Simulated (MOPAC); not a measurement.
## Geometry relaxation of CH₅MoNO₂ (part 1 of 2)

The run: geometry relaxation of CH₅MoNO₂. Method and program: PM6, closed shell (MOPAC 23.2.5).

The atoms were displaced at random from an optimised geometry.

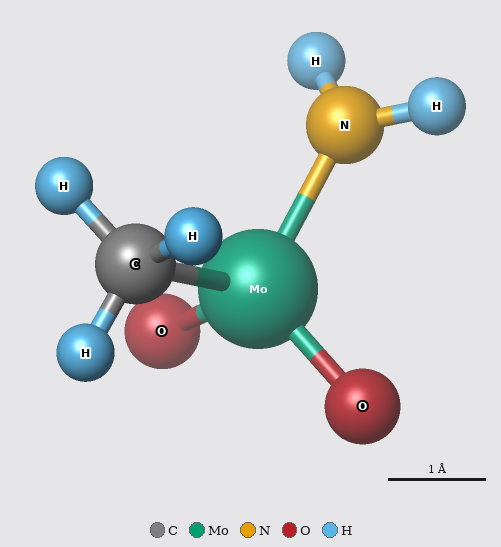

Fig. 1: The structure as given in the input (ball-and-stick view, seen at a tilt). Sticks mark near contacts.

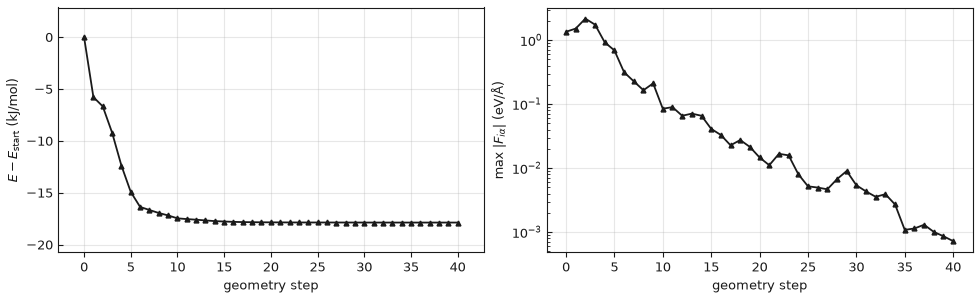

Fig. 2: Progress of the relaxation, step by step (steps are counted from 0).

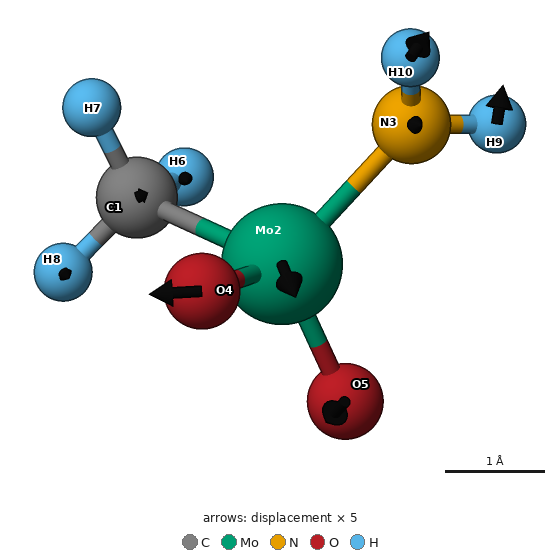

Fig. 3: The starting structure with the displacements as black arrows, magnified 5 times (ball-and-stick view, seen at a tilt). The two geometries are laid on each other by the best rigid fit. The energy falls by 17.9 kJ/mol in 40 geometry steps. The largest force component goes from 1.4 to 0.00072 eV/Å. The largest moves after the best rigid fit, 0.11 Å, are those of O4 and O5. By element the largest moves are O 0.11 Å, Mo 0.10 Å, H 0.08 Å, N 0.03 Å, C 0.03 Å. Among the contacts that change: C1–Mo2 2.125 → 2.195 Å, Mo2–N3 1.943 → 1.984 Å, C1–H8 1.072 → 1.096 Å, C1–H6 1.114 → 1.090 Å. Among the angles that change: O4–Mo2–O5 112.6° → 118.6°, H9–N3–H10 112.1° → 106.8°, C1–Mo2–O4 105.7° → 101.4°. (Atoms are counted from 1 in the order of the input.)

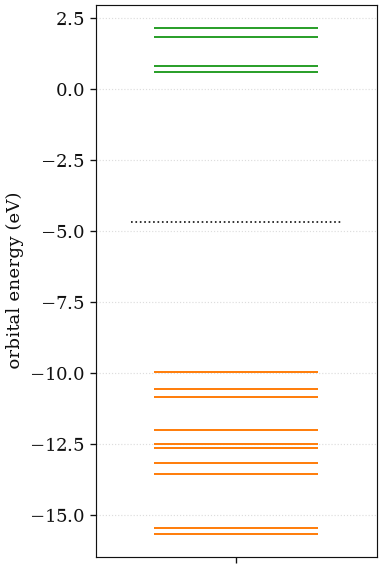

Fig. 4: Orbital energies near the frontier; the dotted line parts filled from empty levels, and levels within 0.02 eV of each other stand side by side. Highest filled −9.98 eV, lowest empty 0.61 eV, 10.59 eV apart.

The input that produced these results follows, with the program's output.

**Input file (ch5mono2.mop)**
```
PM6 DISP GRADIENTS CYCLES=300 GNORM=0.05 BONDS AUX(PRECISION=9) THREADS=1
PM6 optimise
[CH3][Mo]([NH2])(=[O])=[O]
C     -1.541843    -0.248836     0.007175
Mo     0.395024     0.389491    -0.588838
N      1.636808    -0.187667     0.789146
O      0.693133    -0.370164    -2.057183
O      0.322072     2.049042    -0.729737
H     -1.793545     0.216598     0.986932
H     -1.551672    -1.334046     0.111706
H     -2.258769     0.051334    -0.731385
H      1.971428     0.412360     1.510809
H      2.193633    -1.044825     0.710508
```

Run as:
```bash
mopac ch5mono2.mop
```

**Output**
```
MOPAC v23.2.5
PM6 CALCULATION RESULTS

 *  PM6        - The PM6 Hamiltonian to be used
 *  THREADS=1  - MULTI-THREADING NOT USED
 *  CYCLES=    - DO A MAXIMUM OF 300 STEPS
 *  GNORM      - EXIT WHEN GRADIENT NORM DROPS BELOW 0.050
 *  AUX        - OUTPUT AUXILIARY INFORMATION
 *  GRADIENTS  - ALL GRADIENTS TO BE PRINTED
 *  DISP       - PRINT DISPERSION AND HYDROGEN BOND ENERGIES
 *  BONDS      - FINAL BOND-ORDER MATRIX TO BE PRINTED
PM6 DISP GRADIENTS CYCLES=300 GNORM=0.05 BONDS AUX(PRECISION=9) THREADS=1
 PM6 optimise
 [CH3][Mo]([NH2])(=[O])=[O]
   ATOM   CHEMICAL          X               Y               Z
  NUMBER   SYMBOL      (ANGSTROMS)     (ANGSTROMS)     (ANGSTROMS)

     1       C         -1.54184300  *  -0.24883600  *   0.00717500  *
     2      Mo          0.39502400  *   0.38949100  *  -0.58883800  *
     3       N          1.63680800  *  -0.18766700  *   0.78914600  *
     4       O          0.69313300  *  -0.37016400  *  -2.05718300  *
     5       O          0.32207200  *   2.04904200  *  -0.72973700  *
     6       H         -1.79354500  *   0.21659800  *   0.98693200  *
     7       H         -1.55167200  *  -1.33404600  *   0.11170600  *
     8       H         -2.25876900  *   0.05133400  *  -0.73138500  *
     9       H          1.97142800  *   0.41236000  *   1.51080900  *
    10       H          2.19363300  *  -1.04482500  *   0.71050800  *

          CARTESIAN COORDINATES

    NO.       ATOM           X           Y           Z

     1         C         -1.5418     -0.2488      0.0072
     2        Mo          0.3950      0.3895     -0.5888
     3         N          1.6368     -0.1877      0.7891
     4         O          0.6931     -0.3702     -2.0572
     5         O          0.3221      2.0490     -0.7297
     6         H         -1.7935      0.2166      0.9869
     7         H         -1.5517     -1.3340      0.1117
     8         H         -2.2588      0.0513     -0.7314
     9         H          1.9714      0.4124      1.5108
    10         H          2.1936     -1.0448      0.7105

           Empirical Formula: C H5 N O2 Mo  =    10 atoms

      MOLECULAR POINT GROUP   :   Cs

      RHF CALCULATION, NO. OF DOUBLY OCCUPIED LEVELS = 16

          Geometry optimization using EF

          DIAGONAL MATRIX USED AS START HESSIAN

 CYCLE:     1 TIME:   0.004 TIME LEFT:  2.00D  GRAD.:    65.675 HEAT: -66.90909
 CYCLE:     2 TIME:   0.004 TIME LEFT:  2.00D  GRAD.:    71.463 HEAT: -68.29016
 CYCLE:     3 TIME:   0.004 TIME LEFT:  2.00D  GRAD.:    81.977 HEAT: -68.50291
 CYCLE:     4 TIME:   0.000 TIME LEFT:  2.00D  GRAD.:    66.114 HEAT: -69.10702
 CYCLE:     5 TIME:   0.004 TIME LEFT:  2.00D  GRAD.:    49.045 HEAT: -69.86743
 CYCLE:     6 TIME:   0.000 TIME LEFT:  2.00D  GRAD.:    33.563 HEAT: -70.47402
 CYCLE:     7 TIME:   0.004 TIME LEFT:  2.00D  GRAD.:    13.767 HEAT: -70.81887
 CYCLE:     8 TIME:   0.004 TIME LEFT:  2.00D  GRAD.:    10.371 HEAT: -70.88987
 CYCLE:     9 TIME:   0.000 TIME LEFT:  2.00D  GRAD.:     7.435 HEAT: -70.95872
 CYCLE:    10 TIME:   0.004 TIME LEFT:  2.00D  GRAD.:     8.499 HEAT: -71.01519
 CYCLE:    11 TIME:   0.000 TIME LEFT:  2.00D  GRAD.:     4.875 HEAT: -71.08195
 CYCLE:    12 TIME:   0.004 TIME LEFT:  2.00D  GRAD.:     3.805 HEAT: -71.09903
 CYCLE:    13 TIME:   0.004 TIME LEFT:  2.00D  GRAD.:     3.520 HEAT: -71.11337
 CYCLE:    14 TIME:   0.000 TIME LEFT:  2.00D  GRAD.:     3.648 HEAT: -71.13005
 CYCLE:    15 TIME:   0.004 TIME LEFT:  2.00D  GRAD.:     2.879 HEAT: -71.14586
 CYCLE:    16 TIME:   0.000 TIME LEFT:  2.00D  GRAD.:     1.952 HEAT: -71.15525
 CYCLE:    17 TIME:   0.004 TIME LEFT:  2.00D  GRAD.:     1.726 HEAT: -71.16336
 CYCLE:    18 TIME:   0.000 TIME LEFT:  2.00D  GRAD.:     1.436 HEAT: -71.16848
 CYCLE:    19 TIME:   0.004 TIME LEFT:  2.00D  GRAD.:     1.161 HEAT: -71.17095
 CYCLE:    20 TIME:   0.000 TIME LEFT:  2.00D  GRAD.:     0.936 HEAT: -71.17304
 CYCLE:    21 TIME:   0.004 TIME LEFT:  2.00D  GRAD.:     0.748 HEAT: -71.17443
 CYCLE:    22 TIME:   0.000 TIME LEFT:  2.00D  GRAD.:     0.604 HEAT: -71.17558
 CYCLE:    23 TIME:   0.000 TIME LEFT:  2.00D  GRAD.:     0.592 HEAT: -71.17654
 CYCLE:    24 TIME:   0.004 TIME LEFT:  2.00D  GRAD.:     0.520 HEAT: -71.17730
 CYCLE:    25 TIME:   0.000 TIME LEFT:  2.00D  GRAD.:     0.319 HEAT: -71.17764
 CYCLE:    26 TIME:   0.004 TIME LEFT:  2.00D  GRAD.:     0.195 HEAT: -71.17774
 CYCLE:    27 TIME:   0.000 TIME LEFT:  2.00D  GRAD.:     0.206 HEAT: -71.17780
 CYCLE:    28 TIME:   0.004 TIME LEFT:  2.00D  GRAD.:     0.288 HEAT: -71.17792
 CYCLE:    29 TIME:   0.000 TIME LEFT:  2.00D  GRAD.:     0.403 HEAT: -71.17814
 CYCLE:    30 TIME:   0.004 TIME LEFT:  2.00D  GRAD.:     0.497 HEAT: -71.17855
 CYCLE:    31 TIME:   0.000 TIME LEFT:  2.00D  GRAD.:     0.239 HEAT: -71.17891
 CYCLE:    32 TIME:   0.004 TIME LEFT:  2.00D  GRAD.:     0.182 HEAT: -71.17900
 CYCLE:    33 TIME:   0.000 TIME LEFT:  2.00D  GRAD.:     0.174 HEAT: -71.17907
 CYCLE:    34 TIME:   0.004 TIME LEFT:  2.00D  GRAD.:     0.157 HEAT: -71.17914
 CYCLE:    35 TIME:   0.004 TIME LEFT:  2.00D  GRAD.:     0.113 HEAT: -71.17920
 CYCLE:    36 TIME:   0.000 TIME LEFT:  2.00D  GRAD.:     0.077 HEAT: -71.17922
 CYCLE:    37 TIME:   0.004 TIME LEFT:  2.00D  GRAD.:     0.063 HEAT: -71.17923
 CYCLE:    38 TIME:   0.000 TIME LEFT:  2.00D  GRAD.:     0.062 HEAT: -71.17924
 CYCLE:    39 TIME:   0.000 TIME LEFT:  2.00D  GRAD.:     0.062 HEAT: -71.17925
 CYCLE:    40 TIME:   0.004 TIME LEFT:  2.00D  GRAD.:     0.054 HEAT: -71.17926
 CYCLE:    41 TIME:   0.000 TIME LEFT:  2.00D  GRAD.:     0.040 HEAT: -71.17927

     GRADIENT =  0.04045 IS LESS THAN CUTOFF =  0.05000

 -------------------------------------------------------------------------------
 PM6 DISP GRADIENTS CYCLES=300 GNORM=0.05 BONDS AUX(PRECISION=9) THREADS=1
 PM6 optimise
 [CH3][Mo]([NH2])(=[O])=[O]

     GEOMETRY OPTIMISED USING EIGENVECTOR FOLLOWING (EF).
     SCF FIELD WAS ACHIEVED

                              PM6 CALCULATION

          FINAL HEAT OF FORMATION =        -71.17927 KCAL/MOL =    -297.81407 KJ/MOL

          TOTAL ENERGY            =     -26461.17285 KCAL/MOL = ELECTRONIC ENERGY + CORE-CORE REPULSION
          ENERGY OF ATOMS         =      26389.99358 KCAL/MOL
                              SUM =        -71.17927 KCAL/MOL
          DISPERSION ENERGY       =          0.00000 KCAL/MOL
                              SUM =        -71.17927 KCAL/MOL = FINAL HEAT OF FORMATION

          TOTAL ENERGY            =      -1147.46506 EV
          ELECTRONIC ENERGY       =      -3420.22788 EV
          CORE-CORE REPULSION     =       2272.76282 EV
          COSMO AREA              =        125.12 SQUARE ANGSTROMS
          COSMO VOLUME            =        115.26 CUBIC ANGSTROMS

          GRADIENT NORM           =          0.04045          =       0.01279 PER ATOM
          IONIZATION POTENTIAL    =          9.983485 EV
          HOMO LUMO ENERGIES (EV) =         -9.983  0.606
          NO. OF FILLED LEVELS    =         16
          MOLECULAR WEIGHT        =        158.9960         POINT GROUP:  Cs

          MOLECULAR DIMENSIONS (Angstroms)

            Atom       Atom       Distance
            H     9    H     8     4.82782
            H     6    O     4     3.91321
            O     5    H     7     3.58081

          SCF CALCULATIONS        =         45

          WALL-CLOCK TIME         =      0.094 SECONDS
          COMPUTATION TIME        =      0.093 SECONDS

       FINAL  POINT  AND  DERIVATIVES

   PARAMETER     ATOM    TYPE            VALUE        GRADIENT
      1          1  C    CARTESIAN X    -1.531381     -0.006469  KCAL/ANGSTROM
      2          1  C    CARTESIAN Y    -0.252116      0.000436  KCAL/ANGSTROM
      3          1  C    CARTESIAN Z     0.026564     -0.001090  KCAL/ANGSTROM
      4          2 Mo    CARTESIAN X     0.452792     -0.007975  KCAL/ANGSTROM
      5          2 Mo    CARTESIAN Y     0.415327      0.016682  KCAL/ANGSTROM
      6          2 Mo    CARTESIAN Z    -0.633401     -0.002940  KCAL/ANGSTROM
      7          3  N    CARTESIAN X     1.648743      0.012039  KCAL/ANGSTROM
      8          3  N    CARTESIAN Y    -0.206148     -0.010264  KCAL/ANGSTROM
      9          3  N    CARTESIAN Z     0.822435      0.000709  KCAL/ANGSTROM
     10          4  O    CARTESIAN X     0.623844      0.016564  KCAL/ANGSTROM
     11          4  O    CARTESIAN Y    -0.430301     -0.004519  KCAL/ANGSTROM
     12          4  O    CARTESIAN Z    -2.085056      0.004885  KCAL/ANGSTROM
     13          5  O    CARTESIAN X     0.238783     -0.013122  KCAL/ANGSTROM
     14          5  O    CARTESIAN Y     2.089318      0.001264  KCAL/ANGSTROM
     15          5  O    CARTESIAN Z    -0.694259     -0.003433  KCAL/ANGSTROM
     16          6  H    CARTESIAN X    -1.799327      0.010327  KCAL/ANGSTROM
     17          6  H    CARTESIAN Y     0.217043     -0.006950  KCAL/ANGSTROM
     18          6  H    CARTESIAN Z     0.973751      0.001092  KCAL/ANGSTROM
     19          7  H    CARTESIAN X    -1.561090     -0.005596  KCAL/ANGSTROM
     20          7  H    CARTESIAN Y    -1.338317      0.005686  KCAL/ANGSTROM
     21          7  H    CARTESIAN Z     0.117722      0.003321  KCAL/ANGSTROM
     22          8  H    CARTESIAN X    -2.244855     -0.002984  KCAL/ANGSTROM
     23          8  H    CARTESIAN Y     0.062581      0.002093  KCAL/ANGSTROM
     24          8  H    CARTESIAN Z    -0.743933     -0.004580  KCAL/ANGSTROM
     25          9  H    CARTESIAN X     1.958178     -0.002806  KCAL/ANGSTROM
     26          9  H    CARTESIAN Y     0.337331      0.006338  KCAL/ANGSTROM
     27          9  H    CARTESIAN Z     1.615497     -0.004279  KCAL/ANGSTROM
     28         10  H    CARTESIAN X     2.171861      0.000022  KCAL/ANGSTROM
     29         10  H    CARTESIAN Y    -1.069936     -0.010766  KCAL/ANGSTROM
     30         10  H    CARTESIAN Z     0.838983      0.006315  KCAL/ANGSTROM

   ATOM   CHEMICAL          X               Y               Z
  NUMBER   SYMBOL      (ANGSTROMS)     (ANGSTROMS)     (ANGSTROMS)
```
